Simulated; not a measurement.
```sh
dft run in.yaml --threads 4 --pin off --events-out ev --progress --plain --max-ram 10444MiB
```

```yaml
crystal:
  periodic: [false, false, false]
  atoms:
    - {symbol: C, position_ang: [-0.972410, 0.812333, 0.358916]}
    - {symbol: C, position_ang: [0.107472, -0.211889, 0.694069]}
    - {symbol: Al, position_ang: [1.177879, -0.910683, -0.778148]}
    - {symbol: I, position_ang: [0.702086, -0.146780, -3.093353]}
    - {symbol: H, position_ang: [-1.702653, 0.411187, -0.347830]}
    - {symbol: H, position_ang: [-1.519170, 1.131688, 1.250863]}
    - {symbol: H, position_ang: [-0.548766, 1.706775, -0.103918]}
    - {symbol: H, position_ang: [0.816466, 0.197089, 1.427180]}
    - {symbol: H, position_ang: [-0.329978, -1.085283, 1.197826]}
    - {symbol: H, position_ang: [2.352074, -1.955637, -0.602704]}
basis:
  gaussian: {orbitals: def2-TZVPP}
hamiltonian: {xc: pbe0, dispersion: d4}
output: {orbitals: {seedname: orbitals}}
```

Describe the molecule in this file.

It has 10 atoms: 2 carbon, 6 hydrogen, 1 aluminium and 1 iodine (C₂H₆AlI). As SMILES it reads `C[CH2][AlH][I]`. Coordination: 2 C tetrahedral; 1 Al trigonal planar.

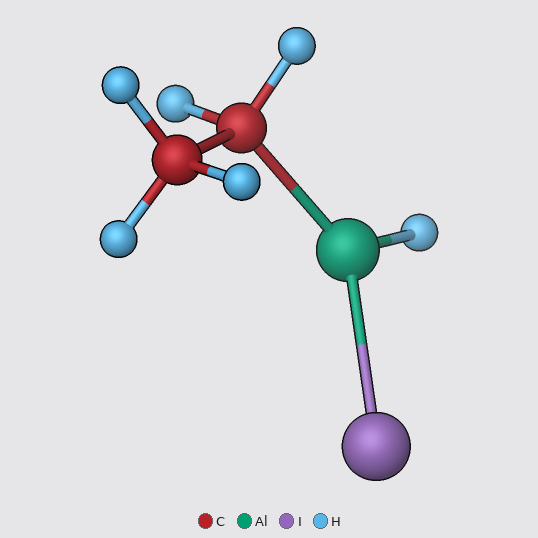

Timing: the PBE0-D4/def2-TZVPP single point behind this (10 atoms in its input) took 3.2 s of wall time on 4 threads of Arm Neoverse V1. The host was shared, so the time is rough. The program was a development build.
